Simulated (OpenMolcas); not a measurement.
**Single-point calculation, with input and output: AlH₃ (charge −1)**

System: AlH₃, charge −1, multiplicity 2.
Method: CASPT2/3-21G (OpenMolcas 26.06).

A bond length was changed on purpose from its optimised value.

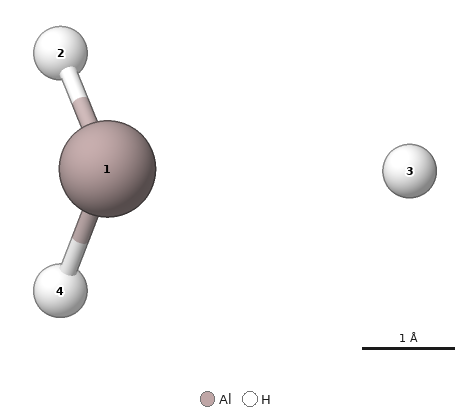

**Figure 1.** The structure (ball-and-stick view, seen on its broad side; atoms are numbered from 1 in the order of the input). Sticks mark near contacts.

Input file:
```
* AlH3 CASPT2

&GATEWAY
 BasLib=$CurrDir
 Coord=coord.xyz
 Basis=3-21G
 Group=NoSym

&SEWARD

&RASSCF
 FileOrb=$CurrDir/step2.RasOrb
 Spin=2
 Nactel=7 0 0
 Inactive=5
 Ras2=7
 OrbListing=Nothing
 OrbAppear=Compact

&CASPT2
 IPEA=0.25
 Imaginary=0.1
 Frozen=5
```

File coord.xyz:
```
4

Al     1.027961     1.594532    -0.665011
H      1.660941     1.893252     0.866689
H     -1.350110    -0.683860     0.050500
H      2.228271     0.613622    -1.325441
```

Hardware: 1 thread of Intel Xeon (Sapphire Rapids), 16 GiB of memory available, shared host.

Launched with:
```bash
export MOLCAS_MEM=1860
pymolcas step3.inp > step3.log
```

Log:
```
--- Start Module: gateway ---

                                              &GATEWAY

                       available to each process: 1.9 GB of memory, 1 thread

 Basis Set     1 Label: AL.3-21G
 Basis set is read from library:.
 basistype.tbl is not found

 Basis Set     2 Label: H.3-21G
 Basis set is read from library:.
 basistype.tbl is not found

++    Symmetry information:
      ---------------------

                    Character Table for C1

                             E
                    a        1  x, y, xy, Rz, z, xz, Ry, yz, Rx, I
--

++    Basis set information:
      ----------------------

      Basis set label: AL.3-21G.........

      Electronic valence basis set:
      ------------------
      Associated Effective Charge  13.000000 au
      Associated Actual Charge     13.000000 au
      Nuclear Model: Point charge

      Shell  nPrim  nBasis  Cartesian Spherical Contaminant
         s       9       4        X
         p       6       3        X

      Basis set label: H.3-21G.........

      Electronic valence basis set:
      ------------------
      Associated Effective Charge   1.000000 au
      Associated Actual Charge      1.000000 au
      Nuclear Model: Point charge

      Shell  nPrim  nBasis  Cartesian Spherical Contaminant
         s       3       2        X
--

++    Molecular structure info:
      -------------------------

                    ************************************************
                    **** Cartesian Coordinates / bohr, angstrom ****
                    ************************************************

     Center  Label                x              y              z                     x              y              z
        1      AL1              1.942565       3.013229      -1.256689              1.027961       1.594532      -0.665011
        2      H2               3.138724       3.577728       1.637805              1.660941       1.893252       0.866689
        3      H3              -2.551338      -1.292308       0.095431             -1.350110      -0.683860       0.050500
        4      H4               4.210822       1.159578      -2.504720              2.228271       0.613622      -1.325441

                    ***************************************
                    *    InterNuclear Distances / bohr    *
                    ***************************************

               1 AL1           2 H2            3 H3            4 H4
    1 AL1      0.000000
    2 H2       3.182381        0.000000
    3 H3       6.368755        7.646762        0.000000
    4 H4       3.184116        4.915014        7.648486        0.000000

                    *******************************************
                    *    InterNuclear Distances / angstrom    *
                    *******************************************

               1 AL1           2 H2            3 H3            4 H4
    1 AL1      0.000000
    2 H2       1.684043        0.000000
    3 H3       3.370200        4.046492        0.000000
    4 H4       1.684962        2.600913        4.047405        0.000000
--

            Nuclear Potential Energy             10.67394996 au

--- Stop Module: gateway /rc=_RC_ALL_IS_WELL_ ---

--- Start Module: seward ---

                                              &SEWARD

                       available to each process: 1.9 GB of memory, 1 thread

               SEWARD will generate:
                  Multipole Moment integrals up to order  2
                  Kinetic Energy integrals
                  Nuclear Attraction integrals (point charge)
                  One-Electron Hamiltonian integrals
                  Velocity integrals
                  Orbital angular momentum around (  1.9080   2.8253  -1.1560 )
                  Velocity quadrupole around (  1.9080   2.8253  -1.1560 )
                  Two-Electron Repulsion integrals

                   Integrals are discarded if absolute value <: 1.00E-14
                   Integral cutoff threshold is set to       <: 1.00E-16

            Nuclear Potential Energy             10.67394996 au

      Basis set specifications :
      Symmetry species         a
      Basis functions           19

--- Stop Module: seward /rc=_RC_ALL_IS_WELL_ ---
--- Module seward spent 1 second ---

--- Start Module: rasscf ---

                                              &RASSCF

                       available to each process: 1.9 GB of memory, 1 thread

      Header of the ONEINT file:
      --------------------------

      OrdInt status: non-squared

      Cartesian coordinates in angstrom:
      -----------------------------------------------------
      No.  Label        X            Y            Z
      -----------------------------------------------------
       1   AL1        1.02796100   1.59453200  -0.66501100
       2   H2         1.66094100   1.89325200   0.86668900
       3   H3        -1.35011000  -0.68386000   0.05050000
       4   H4         2.22827100   0.61362200  -1.32544100
      -----------------------------------------------------
      Nuclear repulsion energy =   10.67394996

++    Wave function specifications:
      -----------------------------

      Number of closed shell electrons          10
      Number of electrons in active shells       7
      Max number of holes in RAS1 space          0
      Max nr of electrons in RAS3 space          0
      Number of inactive orbitals                5
      Number of active orbitals                  7
      Number of secondary orbitals               7
      Spin quantum number                      0.5
      State symmetry                             1
--

++    Orbital specifications:
      -----------------------

      Symmetry species                           1
                                                 a
      Frozen orbitals                            0
      Inactive orbitals                          5
      Active orbitals                            7
      RAS1 orbitals                              0
      RAS2 orbitals                              7
      RAS3 orbitals                              0
      Secondary orbitals                         7
      Deleted orbitals                           0
      Number of basis functions                 19
--

++    CI expansion specifications:
      ----------------------------

      Number of CSFs                           784
      Number of determinants                  1225
      Number of root(s) required                 1
      Root chosen for geometry opt.              1
      CI root used                               1

      highest root included in the CI            1
      max. size of the explicit Hamiltonian    200
--

++    Optimization specifications:
      ----------------------------

      RASSCF algorithm: Conventional
      Maximum number of macro iterations       200
      Maximum number of SX iterations          100
      Threshold for RASSCF energy            1.000E-08
      Threshold for max MO rotation          1.000E-01
      Threshold for max BLB element          1.000E-04
      Level shift parameter                  5.000E-01
      Make Quasi-Newton update
--

      The MO-coefficients are taken from the file:
      step2.RasOrb
      Title: RASSCF average (pseudo-natural) orbitals

      Total molecular charge   -1.00

      ************************************************************************************************************************
      *                                            Wave function control section                                             *
      ************************************************************************************************************************

                                         RASSCF iterations: Energy and convergence statistics
                                         ----------------------------------------------------

          iter iter root      energy       change     param      element    value   shift minimum  type update hh:mm:ss
 Nr of preliminary CI iterations:   4
        1   1    4    1  -242.23033149    0.00E+00  -3.22E-04    9  19 1 -3.73E-04*  0.08   0.00    SX    NO    0:00:00
        2   1    4    1  -242.23033171   -2.21E-07* -1.11E-04    9  16 1  4.58E-05   0.08   0.00    SX    NO    0:00:00
        3   1    4    1  -242.23033172   -1.36E-08*  5.48E-05    9  16 1  2.38E-05   0.08   0.00    SX    NO    0:00:00
        4   6    4    1  -242.23033450   -2.78E-06* -2.21E-04    9  19 1  2.42E-04*  0.08   0.00    SX    NO    0:00:00
        5   3    4    1  -242.23033461   -1.04E-07* -1.91E-04    9  19 1  8.45E-05   0.08   1.87    LS   YES    0:00:00
        6   4    4    1  -242.23033464   -2.87E-08* -1.03E-04    9  19 1 -5.32E-05   0.08   1.00    QN   YES    0:00:00
        7   1    4    1  -242.23033464   -7.24E-09  -6.71E-05    9  19 1 -2.50E-05   0.08   1.57    QN   YES    0:00:00
      Convergence after  7 iterations
        8   1    4    1  -242.23033464   -1.71E-09  -6.71E-05    9  19 1  1.16E-05   0.08   1.57    QN   YES    0:00:00

      ************************************************************************************************************************
                                                      Wave function printout:
                       occupation of active orbitals, and spin coupling of open shells (u,d: Spin up or down)
      ************************************************************************************************************************

      Note: transformation to natural orbitals
      has been made, which may change the order of the CSFs.

      printout of CI-coefficients larger than  0.05 for root  1
      energy=    -242.230335
      conf/sym  1111111     Coeff  Weight
             2  22u2000  -0.91713 0.84113
             5  2220u00   0.18429 0.03396
            17  2202u00  -0.05871 0.00345
            53  22u0200   0.26817 0.07191
            80  220u200  -0.11713 0.01372
           182  20u2020  -0.06108 0.00373
           187  20u2002  -0.06099 0.00372
           195  udu20ud   0.07301 0.00533

      Natural orbitals and occupation numbers for root  1
      sym 1:   1.977737   1.964531   1.020860   1.760253   0.220803   0.026595   0.029221

      ************************************************************************************************************************
      *                                                    Final results                                                     *
      ************************************************************************************************************************

++    Final optimization conditions:
      ------------------------------

      Average CI energy                            -242.23033464
      RASSCF energy for state  1                   -242.23033464
      Super-CI energy                                -0.00000000
      RASSCF energy change                            0.00000000
      Max change in MO coefficients               1.359E-04
      Max non-diagonal density matrix element    -6.712E-05
      Maximum BLB matrix element                  1.163E-05
      (orbital pair   9,  19 in symmetry   1)
      Norm of electronic gradient            1.408E-05
--

      Final state energy(ies):
      ------------------------

::    RASSCF root number  1 Total energy:   -242.23033464
      Von Neumann Entropy (Root   1) =  1.22163

      Mulliken population analysis for root number:  1
      -----------------------------------------------

++    Molecular charges:
      ------------------

      Mulliken charges per centre
      ---------------------------

                AL1     H2      H3      H4
      Total   13.3027  1.2573  1.1827  1.2573

      N-E     -0.3027 -0.2573 -0.1827 -0.2573

      Total electronic charge=   17.000000

      Total            charge=   -1.000000
--

      Expectation values of various properties for root number:  1
      -----------------------------------------------------------

++    Molecular properties:
      ---------------------

      Charge (e):
                      =   -1.0000
      Dipole Moment (debye):
      Origin of the operator (angstrom)=    1.0097    1.4951   -0.6117
                   X=  1.6375E+00               Y=  2.5935E+00               Z= -1.0885E+00           Total=  3.2546E+00
      Center of Charge (angstrom)
                     X=    0.66874651               Y=    0.95514858               Z=   -0.38508349
      Quadrupole Moment (debye*angstrom):
      Origin of the operator (angstrom)=    1.0097    1.4951   -0.6117
                  XX= -3.0529E+01              XY= -3.9195E+00              XZ=  1.0371E+00              YY= -2.8103E+01
                  YZ=  4.0413E-01              ZZ= -2.5644E+01
      In traceless form (debye*angstrom)
                  XX= -3.6552E+00              XY= -5.8793E+00              XZ=  1.5557E+00              YY= -1.7141E-02
                  YZ=  6.0620E-01              ZZ=  3.6724E+00
--

      Mulliken spin population analysis for root number:  1
      ---------------------------------------------------

++    Molecular charges:
      ------------------

      Mulliken spin population per centre
      ---------------------------

                AL1     H2      H3      H4
      Total    0.8707  0.0247  0.0799  0.0247

      Total electronic spin=    1.000000
--

      Average orbitals are written to the RASORB file
      Natural orbitals for root   1 are written to the RASORB.1 file
      Spin density orbitals for root   1 are written to the SPDORB.1 file

--- Stop Module: rasscf /rc=_RC_ALL_IS_WELL_ ---
--- Module rasscf spent 1 second ---

--- Start Module: caspt2 ---

                                              &CASPT2

                       available to each process: 1.9 GB of memory, 1 thread

 ###############################################################################
 ###    WARNING: User changed nr of frozen orbitals.                         ###
 ###############################################################################

++    Wave function specifications:
      -----------------------------

      Number of closed shell electrons           0
      Number of electrons in active shells       7
      Max number of holes in RAS1 space          0
      Max number of electrons in RAS3 space      0
      Number of inactive orbitals                0
      Number of active orbitals                  7
      Number of secondary orbitals               7
      Spin quantum number                      0.5
      State symmetry                             1
      Number of CSFs                           784
      Number of CASSCF root(s) available         1
      CASPT2 state passed to geometry opt.       1
      A file JOBMIX will be created
      This is a CASSCF or RASSCF reference function
--

++    Orbital specifications:
      -----------------------

      Symmetry species                           1
                                                 a
      Frozen orbitals                            5
      Inactive orbitals                          0
      Active orbitals                            7
      Secondary orbitals                         7
      Deleted orbitals                           0
      Number of basis functions                 19
--

++    CASPT2 specifications:
      ----------------------

      Type of calculation                        SS-CASPT2
      Fock operator                              state-specific
      IPEA shift                                 0.25
      Real shift                                 0.00
      Imaginary shift                            0.10
      The input orbitals will be transformed to quasi-canonical
--

--------------------------------------------------------------------------------
 Estimated memory requirements:
  POLY3 :                   320654
  RHS:                      314190
  SIGMA :                   259604
  PRPCTL:                        0
 Available workspace:    232481720

++ CASPT2 computation for group   1

********************************************************************************
 Multi-State initialization phase begins for group   1
--------------------------------------------------------------------------------
********************************************************************************
 Compute H0 matrices for state    1
--------------------------------------------------------------------------------
--------------------------------------------------------------------------------
 H0 matrices have been computed.

********************************************************************************
  CASPT2 EQUATION SOLUTION
--------------------------------------------------------------------------------

  Total nr of CASPT2 parameters:
   Before reduction:        3626
   After  reduction:        3626

 Variance of |WF0>:       0.0235563305

 The contributions to the second order correlation energy in atomic units.
-----------------------------------------------------------------------------------------------------------------------------
  IT.      VJTU        VJTI        ATVX        AIVX        VJAI        BVAT        BJAT        BJAI        TOTAL       RNORM
-----------------------------------------------------------------------------------------------------------------------------
   1     0.000000    0.000000   -0.005235    0.000000    0.000000   -0.007960    0.000000    0.000000   -0.013196    0.005195
   2     0.000000    0.000000   -0.005412    0.000000    0.000000   -0.008054    0.000000    0.000000   -0.013466    0.000536
   3     0.000000    0.000000   -0.005414    0.000000    0.000000   -0.008054    0.000000    0.000000   -0.013468    0.000110
   4     0.000000    0.000000   -0.005413    0.000000    0.000000   -0.008053    0.000000    0.000000   -0.013466    0.000019
   5     0.000000    0.000000   -0.005413    0.000000    0.000000   -0.008053    0.000000    0.000000   -0.013466    0.000004
-----------------------------------------------------------------------------------------------------------------------------

  FINAL CASPT2 RESULT:

      Reference energy:        -242.2303346443
      E2 (Non-variational):      -0.0134655852
      Shift correction:          -0.0000692328
      E2 (Variational):          -0.0135348180
      Total energy:            -242.2438694624
      Residual norm:              0.0000005834
      Reference weight:           0.99101

      Contributions to the CASPT2 correlation energy
      Active & Virtual Only:         -0.0134655852
      One Inactive Excited:           0.0000000000
      Two Inactive Excited:           0.0000000000

++ Denominators, etc.
--------------------------------------------------------------------------------------------------------------
 Report on small energy denominators, large coefficients, and large energy contributions.
CASE  SYMM ACTIVE-MIX  NON-ACTIVE INDICES          DENOMINATOR     RHS VALUE       COEFFICIENT     CONTRIBUTION
--

   (Skipping property calculation,
    use PROP keyword to activate)
--

  Total CASPT2 energies:
::    CASPT2 Root  1     Total energy:   -242.24386946

  A NEW JOBIPH FILE NAMED 'JOBMIX' IS PREPARED.
********************************************************************************
--- Stop Module: caspt2 /rc=_RC_ALL_IS_WELL_ ---

.##################.
.# Happy landing! #.
.##################.

    Timing: Wall=3.90 User=2.84 System=0.76
```

Key numbers:

| quantity | value |
| --- | --- |
| outcome | converged |
| total energy | −242.243869 hartree |
| CASSCF energy | −242.230335 hartree |
| basis functions | 19 |
| wall time | 4.5 s |
| peak memory | 0.37 GiB |
